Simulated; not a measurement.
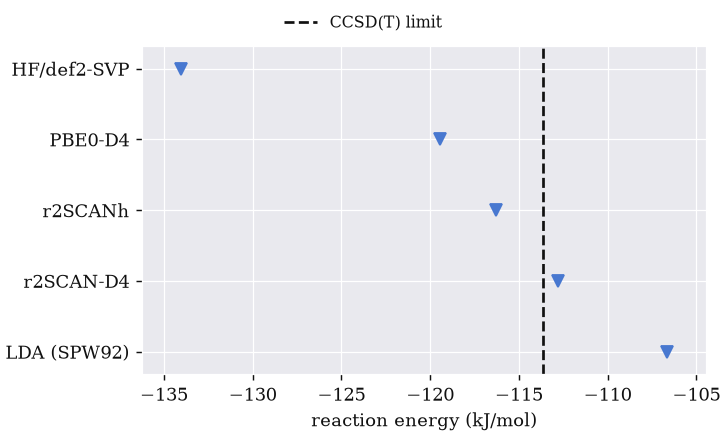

Electronic reaction energy of InNH₄O ([NH2][InH][OH]) + HBr (Br) → InNH₃Br ([NH2][InH][Br]) + H₂O (O) (SMILES in brackets) at several levels (functionals in def2-TZVPP unless a basis is named), isolated molecules at PBE0-D4 triple-zeta geometries, minima by their frequencies, no zero-point or thermal terms. The line is frozen-core CCSD(T) at the basis limit (MP2 extrapolated from triple and quadruple zeta, plus CCSD(T) less MP2 in a smaller set). No dispersion term is added to r2SCANh. The distance of HF/def2-SVP to the limit includes basis error. Core potentials past Kr.

> What do zero-point energy and temperature add?

Zero-point change 8.4 kJ/mol; at 298.15 K and 1 bar the CCSD(T) limit plus thermal terms gives an enthalpy of reaction of −104.2 and a free energy of −106.1 kJ/mol (harmonic PBE0-D4 modes, ideal gas).

> Give the values.

| level | kJ/mol | less CCSD(T) limit |
| --- | --- | --- |
| HF/def2-SVP | −134.0 | −20.4 |
| PBE0-D4 | −119.5 | −5.8 |
| r2SCANh | −116.3 | −2.6 |
| r2SCAN-D4 | −112.8 | 0.9 |
| LDA (SPW92) | −106.6 | 7.0 |
| CCSD(T) limit | −113.6 | 0.0 |

Caveats: no scalar relativity up to krypton; outer-core shells are correlated without core-valence functions, which makes the correlated values less sure; spin-orbit coupling is left out, and with In it can shift these values.
